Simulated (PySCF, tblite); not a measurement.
# C6H17BN2: geometry, infrared bands and NMR shifts

Aim: predict the infrared bands and NMR shifts of C6H17BN2 (`CC[C@@H](C)[C@@H](C)B(N)N`).

Programs: tblite 0.8.0 and PySCF 2.14.0, with density-fitted response routines of our own. Each step states its level of theory. These are calculated values for one molecule in the gas phase, unless marked as measured. Atoms count from 0, in the outputs and in this text.

## 1. The molecule as given

26 atoms, charge 0, multiplicity 1; geometry from: force field or distance geometry start.

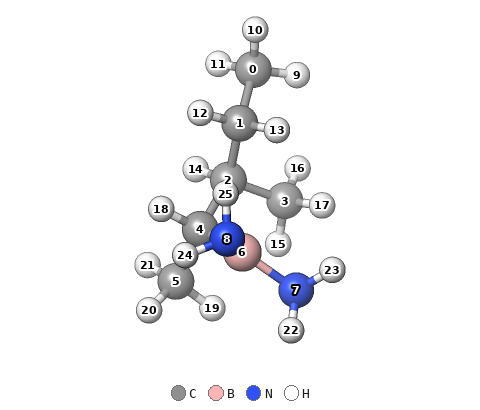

As it starts; carbon grey, boron pink, nitrogen blue, hydrogen white, atoms numbered; sticks join atoms by distance.

## 2. Geometry optimisation with GFN2-xTB

What the job is given:

```
{"job": {"kind": "relax", "xc": "GFN2-xTB", "basis": "xTB"}, "charge": 0, "multiplicity": 1}
C      2.909700     0.918400    -0.511600
C      1.391500     0.753900    -0.735400
C      0.807200    -0.432900     0.087900
C      0.859100    -0.144300     1.592500
C     -0.636200    -0.783100    -0.417700
C     -1.156300    -2.115700     0.133100
B     -1.724100     0.388300    -0.193500
N     -2.214600     0.708200     1.218000
N     -2.306300     1.128900    -1.379400
H      3.111000     1.265600     0.526000
H      3.285700     1.685600    -1.216600
H      3.430600    -0.037200    -0.700200
H      1.228400     0.572500    -1.801000
H      0.887000     1.698500    -0.464100
H      1.432500    -1.311900    -0.109400
H      0.353600    -0.950800     2.190800
H      1.915700    -0.126400     1.947500
H      0.391800     0.818400     1.848800
H     -0.563100    -0.922700    -1.519900
H     -1.385600    -2.040300     1.223300
H     -2.078800    -2.413600    -0.397000
H     -0.395400    -2.911800    -0.010100
H     -3.249100     0.566700     1.226800
H     -2.057800     1.714400     1.374600
H     -2.733400     0.424000    -2.012700
H     -1.523700     1.569600    -1.887600
```

Launch:

```console
$ OMP_NUM_THREADS=1 python probes_run.py task.json out
```

The driver reads the jobs from task.json and runs them one after another.

The program printed:

```text
step      E/eV     max force
  0    -777.66934    1.626
  1    -777.83837    0.996
  2    -777.91233    0.480
  3    -777.92522    0.356
  4    -777.93390    0.139
  5    -777.93671    0.126
  6    -777.94235    0.202
  7    -777.94607    0.203
  8    -777.94907    0.109
  9    -777.95046    0.078
 10    -777.95166    0.085
 11    -777.95313    0.135
 12    -777.95498    0.149
 13    -777.95686    0.114
 14    -777.95848    0.076
 15    -777.95986    0.081
 16    -777.96121    0.086
 17    -777.96271    0.101
 18    -777.96474    0.098
 19    -777.96833    0.130
 20    -777.97644    0.335
 21    -777.97839    1.290
 22    -778.00402    0.386
 23    -778.03951    0.418
 24    -778.09532    1.335
 25    -778.15850    1.186
 26    -778.11616    2.071
 27    -778.14851    0.872
 28    -778.13198    0.920
 29    -778.19235    1.478
 30    -778.23696    1.933
 31    -778.33214    2.363
 32    -778.42569    2.254
 33    -778.55609    1.533
 34    -778.68251    0.984
 35    -778.78523    1.915
 36    -778.90787    1.388
 37    -778.99152    0.806
 38    -779.09453    0.852
 39    -779.16867    0.611
 40    -779.20772    0.603
 41    -779.23737    1.248
 42    -779.25649    1.037
 43    -779.29845    0.511
 44    -779.31776    0.336
 45    -779.36576    0.696
 46    -779.38612    0.576
 47    -779.40333    0.226
 48    -779.41191    0.260
 49    -779.42145    0.269
 50    -779.42694    0.220
 51    -779.43243    0.196
 52    -779.43580    0.165
 53    -779.43814    0.102
 54    -779.43964    0.089
 55    -779.44112    0.098
 56    -779.44241    0.070
 57    -779.44359    0.066
 58    -779.44463    0.087
 59    -779.44574    0.100
 60    -779.44695    0.076
 61    -779.44806    0.076
 62    -779.44892    0.078
 63    -779.44957    0.070
 64    -779.45009    0.052
 65    -779.45056    0.047
 66    -779.45095    0.052
 67    -779.45125    0.044
 68    -779.45148    0.027
 69    -779.45167    0.033
 70    -779.45184    0.037
 71    -779.45200    0.030
 72    -779.45219    0.032
 73    -779.45240    0.032
 74    -779.45260    0.029
 75    -779.45275    0.034
 76    -779.45287    0.029
 77    -779.45298    0.028
 78    -779.45307    0.026
 79    -779.45318    0.032
 80    -779.45329    0.033
 81    -779.45342    0.028
 82    -779.45353    0.022
 83    -779.45361    0.020
 84    -779.45368    0.017
 85    -779.45376    0.018
 86    -779.45382    0.017
 87    -779.45388    0.014
 88    -779.45392    0.015
 89    -779.45397    0.017
 90    -779.45402    0.017
 91    -779.45406    0.012
 92    -779.45409    0.012
 93    -779.45412    0.012
 94    -779.45417    0.017
 95    -779.45423    0.018
 96    -779.45428    0.016
 97    -779.45433    0.018
 98    -779.45439    0.019
 99    -779.45447    0.026
100    -779.45458    0.024
101    -779.45471    0.025
102    -779.45483    0.024
103    -779.45493    0.024
104    -779.45504    0.026
105    -779.45514    0.020
106    -779.45524    0.017
107    -779.45532    0.018
108    -779.45542    0.027
109    -779.45555    0.026
110    -779.45571    0.032
111    -779.45587    0.031
112    -779.45603    0.031
113    -779.45619    0.034
114    -779.45634    0.031
115    -779.45646    0.025
116    -779.45658    0.024
117    -779.45672    0.030
118    -779.45686    0.031
119    -779.45698    0.022
120    -779.45709    0.019
121    -779.45718    0.021
122    -779.45728    0.028
123    -779.45737    0.028
124    -779.45746    0.023
125    -779.45754    0.020
126    -779.45761    0.018
127    -779.45768    0.020
128    -779.45776    0.017
129    -779.45782    0.014
130    -779.45785    0.012
131    -779.45788    0.010
132    -779.45792    0.014
133    -779.45796    0.014
134    -779.45800    0.014
135    -779.45803    0.014
136    -779.45806    0.014
137    -779.45810    0.016
138    -779.45815    0.013
139    -779.45817    0.010
140    -779.45819    0.010
141    -779.45821    0.012
142    -779.45824    0.015
143    -779.45827    0.012
144    -779.45829    0.009
```

Relaxation path: (not every step is listed)

| step | energy from step 0 (eV) | largest force (eV/Å) |
| --- | --- | --- |
| 0 | 0.0000 | 1.6260 |
| 1 | -0.1690 | 0.9957 |
| 2 | -0.2430 | 0.4802 |
| 3 | -0.2559 | 0.3561 |
| 4 | -0.2646 | 0.1394 |
| 5 | -0.2674 | 0.1262 |
| 6 | -0.2730 | 0.2023 |
| 7 | -0.2767 | 0.2026 |
| 8 | -0.2797 | 0.1093 |
| 21 | -0.3090 | 1.2900 |
| 34 | -1.0132 | 0.9845 |
| 47 | -1.7340 | 0.2265 |
| 60 | -1.7776 | 0.0763 |
| 73 | -1.7831 | 0.0317 |
| 86 | -1.7845 | 0.0169 |
| 99 | -1.7851 | 0.0263 |
| 112 | -1.7867 | 0.0308 |
| 125 | -1.7882 | 0.0200 |
| 138 | -1.7888 | 0.0134 |
| 139 | -1.7888 | 0.0105 |
| 140 | -1.7888 | 0.0105 |
| 141 | -1.7889 | 0.0119 |
| 142 | -1.7889 | 0.0148 |
| 143 | -1.7889 | 0.0122 |
| 144 | -1.7889 | 0.0095 |

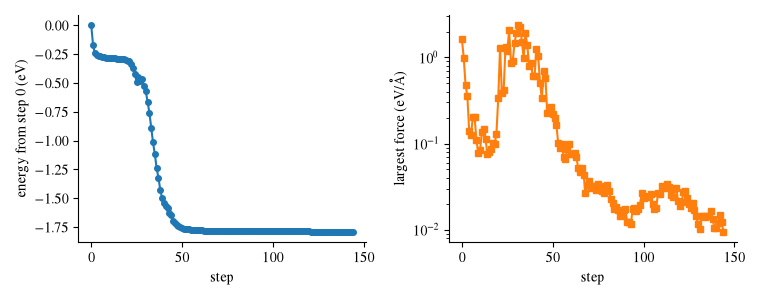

Energy and force, step by step.

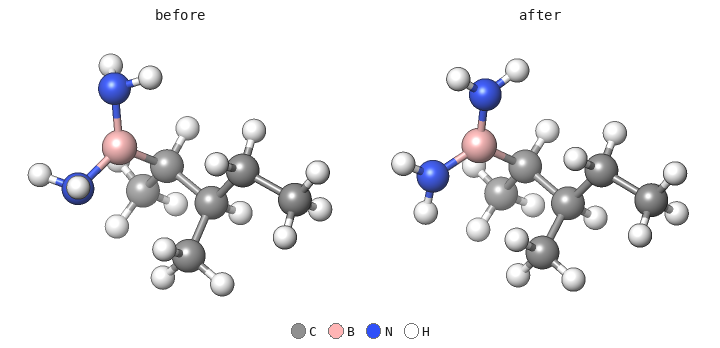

The geometry before (left) and after (right).

Close pairs (by a distance rule), those that changed most:

| bond | before (Å) | after (Å) | change (Å) |
| --- | --- | --- | --- |
| B6–N7 | 1.528 | 1.402 | -0.126 |
| B6–N8 | 1.515 | 1.405 | -0.110 |
| N7–H22 | 1.044 | 1.002 | -0.042 |
| C3–H15 | 1.124 | 1.087 | -0.038 |
| N8–H24 | 1.039 | 1.005 | -0.034 |
| C5–H19 | 1.117 | 1.087 | -0.030 |
| N8–H25 | 1.032 | 1.003 | -0.029 |
| C3–H16 | 1.115 | 1.087 | -0.027 |

The next job starts from the end point, and lists it.

## 3. Vibrational analysis with GFN2-xTB

What the job is given:

```
{"job": {"kind": "ir", "xc": "GFN2-xTB", "basis": "xTB"}, "charge": 0, "multiplicity": 1}
C      2.882563     0.893415    -0.509478
C      1.402714     0.645164    -0.783832
C      0.785248    -0.452571     0.091152
C      0.758959    -0.027875     1.557289
C     -0.622489    -0.814406    -0.436499
C     -1.114108    -2.131145     0.176082
B     -1.692869     0.379169    -0.274454
N     -2.420621     0.561376     0.910325
N     -1.920331     1.250093    -1.353123
H      3.039862     1.285119     0.491976
H      3.280052     1.616698    -1.219111
H      3.449210    -0.030505    -0.610517
H      1.293659     0.355634    -1.832233
H      0.841900     1.570239    -0.637250
H      1.417702    -1.346724     0.007197
H      0.303828    -0.799067     2.172819
H      1.767189     0.137607     1.929467
H      0.188539     0.890323     1.671900
H     -0.497227    -1.011552    -1.508862
H     -1.268610    -2.045551     1.248677
H     -2.061344    -2.419339    -0.274891
H     -0.394413    -2.931285     0.002564
H     -2.317296    -0.025454     1.716248
H     -3.107934     1.283866     1.031913
H     -2.573887     2.012873    -1.322708
H     -1.441343     1.176512    -2.231378
```

The program printed:

```text
mode    cm-1     km/mol
  1      31.9      0.01
  2      61.1      0.08
  3      74.2      0.09
  4     139.4      0.05
  5     200.6      0.14
  6     206.9      0.30
  7     214.5      0.24
  8     228.4      0.26
  9     243.6      1.07
 10     294.5      0.39
 11     322.7      0.29
 12     360.7      1.35
 13     368.1      0.06
 14     404.7      7.65
 15     449.6     26.11
 16     468.6    342.69
 17     476.0     28.74
 18     501.8     18.75
 19     522.0      3.29
 20     601.4     18.70
 21     708.0      4.48
 22     811.2      2.61
 23     812.2      7.52
 24     860.4      0.18
 25     888.5     36.23
 26     934.0      0.02
 27     984.6      6.87
 28    1009.3      7.46
 29    1026.3      5.66
 30    1055.9     10.62
 31    1071.5      0.96
 32    1094.9      2.44
 33    1110.8      1.72
 34    1175.4      8.10
 35    1187.8      4.93
 36    1242.9     40.45
 37    1256.2     37.99
 38    1274.2     62.78
 39    1299.7     18.87
 40    1338.1     36.78
 41    1358.9      0.07
 42    1361.5      4.14
 43    1388.8    199.32
 44    1407.2      3.29
 45    1413.3      1.49
 46    1414.8     11.45
 47    1493.6      0.35
 48    1500.6      1.26
 49    1504.5      2.11
 50    1508.0      1.53
 51    1510.3      2.90
 52    1516.7      9.31
 53    1524.5      0.43
 54    1541.4    189.31
 55    1544.9     41.04
 56    2887.2     65.69
 57    2905.5     73.06
 58    2959.1     59.96
 59    2984.1     26.18
 60    2995.0     66.20
 61    3021.4     57.99
 62    3022.9     60.80
 63    3025.2     56.11
 64    3029.1      9.17
 65    3034.4     39.69
 66    3040.8     52.50
 67    3043.4     37.90
 68    3047.5     65.40
 69    3505.1      3.05
 70    3511.3      7.66
 71    3556.7      2.33
 72    3567.5      3.00
```

The strongest bands and the atoms that carry them (share of the mass-weighted mode):

| cm⁻¹ | km/mol | atoms |
| --- | --- | --- |
| 469 | 342.7 | H23 30 %, H25 21 % |
| 1274 | 62.8 | H14 24 %, H12 16 %, B6 16 % |
| 1389 | 199.3 | B6 52 % |
| 1541 | 189.3 | H23 24 %, H22 23 %, N7 12 %, H24 12 % |
| 2887 | 65.7 | H14 91 % |
| 2906 | 73.1 | H18 90 % |
| 2995 | 66.2 | H21 90 % |
| 3048 | 65.4 | H15 52 %, H16 22 %, H9 10 % |

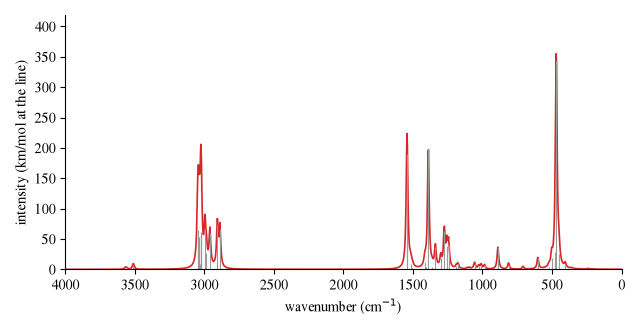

The infrared spectrum from these modes, unscaled. Lines are broadened to a width of 14 cm⁻¹ (Lorentzian).

## 4. Shielding tensors: PBE0/pcSseg-1

The job, as its differences from that of step 3:

```diff
@@ -1,2 +1,2 @@
-{"job": {"kind": "ir", "xc": "GFN2-xTB", "basis": "xTB"}, "charge": 0, "multiplicity": 1}
+{"job": {"kind": "nmr", "xc": "PBE0", "basis": "pcSseg-1"}, "charge": 0, "multiplicity": 1}
 C      2.882563     0.893415    -0.509478
```

With the program's defaults for keys left out, this is: GIAO PBE0/pcSseg-1 NMR shielding, non-relativistic, gas phase.

The program printed:

```text
coarse grid: 20272 points
cycle   1  E = -372.6620874003  dE =  8.191e-01  |g| = 6.766e-01  |ddm| = 4.257e+00
cycle   2  E = -372.6260574200  dE =  3.603e-02  |g| = 7.992e-01  |ddm| = 1.319e+00
cycle   3  E = -372.7778382435  dE = -1.518e-01  |g| = 4.357e-02  |ddm| = 7.459e-01
cycle   4  E = -372.7781374301  dE = -2.992e-04  |g| = 2.457e-02  |ddm| = 5.956e-02
cycle   5  E = -372.7782714952  dE = -1.341e-04  |g| = 4.894e-03  |ddm| = 2.067e-02
cycle   6  E = -372.7782767537  dE = -5.259e-06  |g| = 9.661e-04  |ddm| = 4.922e-03
final grid: 191768 points
cycle   7  E = -372.8268277200  dE = -9.427e-05  |g| = 1.285e-02  |ddm| = 5.352e-02
cycle   8  E = -372.8268141409  dE =  1.358e-05  |g| = 1.509e-02  |ddm| = 2.196e-02
cycle   9  E = -372.8268666565  dE = -5.252e-05  |g| = 6.768e-04  |ddm| = 1.189e-02
cycle  10  E = -372.8268667404  dE = -8.388e-08  |g| = 3.060e-04  |ddm| = 9.263e-04
cycle  11  E = -372.8268667610  dE = -2.059e-08  |g| = 5.978e-05  |ddm| = 2.559e-04
cycle  12  E = -372.8268667618  dE = -7.714e-10  |g| = 1.670e-05  |ddm| = 7.034e-05
converged SCF energy = -372.8268667618

GIAO shielding tensors (ppm)
atom      isotropic    diamagn.    paramagn.     s11        s22        s33       span
  0 C      171.667     245.962     -74.295    157.489    170.079    187.433     29.945
  1 C      149.884     250.019    -100.136    134.879    145.928    168.844     33.966
  2 C      142.561     249.384    -106.822    119.222    148.075    160.387     41.165
  3 C      170.437     251.079     -80.642    154.606    170.352    186.352     31.746
  4 C      152.154     249.747     -97.593    140.654    148.890    166.919     26.265
  5 C      167.736     247.044     -79.308    149.415    167.382    186.411     36.996
  6 B       73.113     195.073    -121.960     52.052     53.544    113.744     61.692
  7 N      200.098     317.629    -117.530    148.703    213.101    238.491     89.788
  8 N      196.777     317.534    -120.757    148.283    196.070    245.980     97.697
  9 H       30.526      30.467       0.059     25.317     30.231     36.029     10.712
 10 H       30.569      28.150       2.419     25.598     27.840     38.270     12.671
 11 H       30.989      30.012       0.977     26.545     28.941     37.480     10.934
 12 H       30.435      34.661      -4.226     24.898     31.604     34.804      9.906
 13 H       30.328      34.327      -3.999     25.047     31.648     34.289      9.242
 14 H       30.705      36.201      -5.497     27.091     29.917     35.107      8.016
 15 H       30.669      33.728      -3.059     25.882     30.042     36.083     10.202
 16 H       30.570      32.812      -2.242     25.051     29.680     36.979     11.928
 17 H       31.137      33.631      -2.495     26.617     30.719     36.074      9.456
 18 H       30.913      36.080      -5.167     27.370     30.403     34.964      7.594
 19 H       30.658      32.563      -1.904     27.064     29.767     35.144      8.080
 20 H       30.539      29.648       0.891     25.710     28.063     37.843     12.133
 21 H       30.828      31.138      -0.310     26.188     28.412     37.883     11.695
 22 H       29.647      33.617      -3.970     23.156     29.514     36.270     13.114
 23 H       29.483      31.057      -1.574     23.656     26.004     38.790     15.134
 24 H       29.602      31.264      -1.662     23.610     26.085     39.111     15.502
 25 H       29.646      33.650      -4.004     23.393     28.562     36.983     13.590
```

It took 1.7 min on 1 thread of Arm Neoverse N1, shared host; peak memory 1.1 GiB.

The references, computed at this level on geometries of the same kind, shield at (ppm): 1H TMS 31.72, 13C TMS 186.9, 15N NH3 267.7, 11B BF3·OEt2 100.1. Their shielding less the atom's gives the shift. The references are single molecules in the gas phase, so shifts against H2O, NH3, PH3, H3PO4 or CFCl3 are not on the usual liquid scales and can be off by tens of ppm. Atoms listed in one row are averaged.

```csv
atoms,environment,σ (ppm),δ (ppm),δ scaled to CDCl3
C2,sp3 CH,142.6,44.4,41.4
C1,sp3 CH2,149.9,37.0,34.2
C4,sp3 CH bonded to B,152.2,34.8,32.0
C5,methyl carbon,167.7,19.2,16.8
C3,methyl carbon,170.4,16.5,14.2
C0,methyl carbon,171.7,15.3,13.0
"H22, H23, H24, H25",hydrogen on a nitrogen bonded to B,29.59,2.12,–
H13,hydrogen on an sp3 CH2,30.33,1.39,1.41
H12,hydrogen on an sp3 CH2,30.44,1.28,1.31
"H19, H20, H21",hydrogen on a methyl carbon,30.67,1.04,1.09
"H9, H10, H11",hydrogen on a methyl carbon,30.69,1.02,1.07
H14,hydrogen on an sp3 CH,30.70,1.01,1.06
"H15, H16, H17",hydrogen on a methyl carbon,30.79,0.93,0.98
H18,hydrogen on an sp3 CH bonded to B,30.91,0.80,0.86
B6,"boron bonded to C, 2 N",73.1,27.0,–
"N7, N8","nitrogen bonded to B, 2 H",198.4,69.3,–
```

The scaled column applies a straight-line fit of computed shieldings to shifts measured in CDCl3 (root-mean-square error 0.16 ppm for H, 1.9 ppm for C).

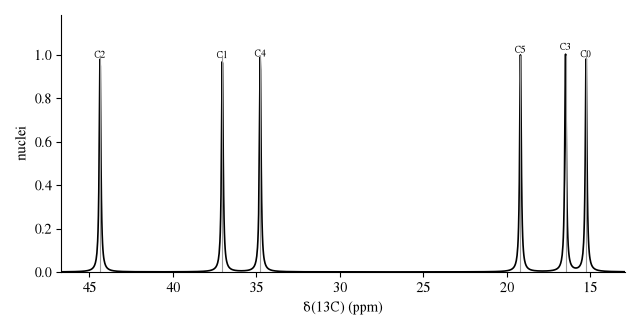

13C lines at the computed shifts, without couplings. Lines are broadened to a width of 0.12 ppm (Lorentzian).

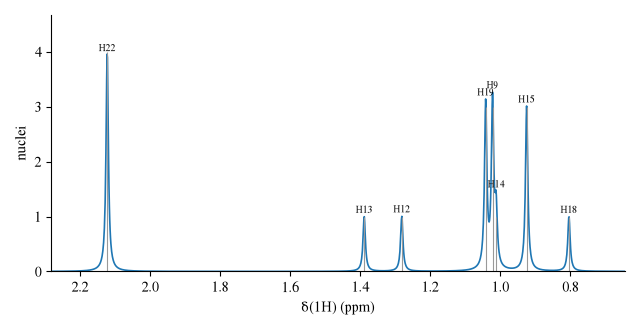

1H lines at the computed shifts, without couplings. Lines are broadened to a width of 0.01 ppm (Lorentzian).

Charges from the same density, by scheme (e):

```csv
atoms,Mulliken,IAO,Hirshfeld,ESP fit
C0,-0.24,-0.42,-0.12,-0.37
C1,-0.23,-0.25,-0.07,0.05
C2,-0.32,-0.08,-0.02,0.32
C3,-0.22,-0.42,-0.12,-0.46
C4,-0.45,-0.24,-0.09,-0.07
C5,-0.20,-0.40,-0.12,-0.50
B6,0.55,0.28,0.17,0.75
"N7, N8",-0.48,-0.59,-0.26,-1.12
```

ESP fit charges:

C0 -0.37; C1 0.05; C2 0.32; C3 -0.46; C4 -0.07; C5 -0.50; B6 0.75; N7 -1.10; N8 -1.13; H9 0.09; H10 0.10; H11 0.08; H12 -0.02; H13 0.01; H14 -0.04; H15 0.10; H16 0.10; H17 0.10; H18 0.02; H19 0.11; H20 0.13; H21 0.12; H22 0.40; H23 0.42; H24 0.43; H25 0.38

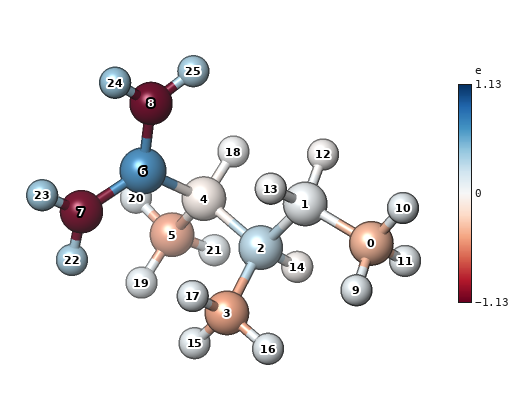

ESP fit charges, as colours on the atoms.

Mayer bond orders: C0–C1 1.07, C1–C2 1.02, C2–C3 1.02, C2–C4 1.01, C4–C5 1.07, C4–B6 0.88, B6–N7 1.21, B6–N8 1.22.

## 5. Summary of results

```
                                                               quantity                                               value
                              strongest single infrared mode (GFN2-xTB)                                469 cm⁻¹, 343 km/mol
                                           zero-point energy (GFN2-xTB)                                      146.4 kcal/mol
                                 13C shifts against TMS (PBE0/pcSseg-1)              44.4, 37.0, 34.8, 19.2, 16.5, 15.3 ppm
 1H shifts against TMS (PBE0/pcSseg-1, means over atoms taken as alike)  2.12, 1.39, 1.28, 1.04, 1.02, 1.01, 0.93, 0.80 ppm
                            11B shifts against BF3·OEt2 (PBE0/pcSseg-1)                                            27.0 ppm
15N shifts against NH3 (PBE0/pcSseg-1, means over atoms taken as alike)                                            69.3 ppm
```

What this shows: Relaxing lowered the energy by 1.789 eV in 144 steps; the close pair that moved most is B6–N7, from 1.528 to 1.402 Å. All 72 modes are real, so the xTB geometry is a minimum. The strongest single mode, at 469 cm⁻¹, is spread over many atoms; the largest shares are those of H23, H25. Unscaled tight-binding wavenumbers are off by several per cent, some by more. Its intensities can rank the bands wrongly. At PBE0/pcSseg-1: The largest span, 94 ppm, is at N7, N8, where the paramagnetic term is -119 ppm.
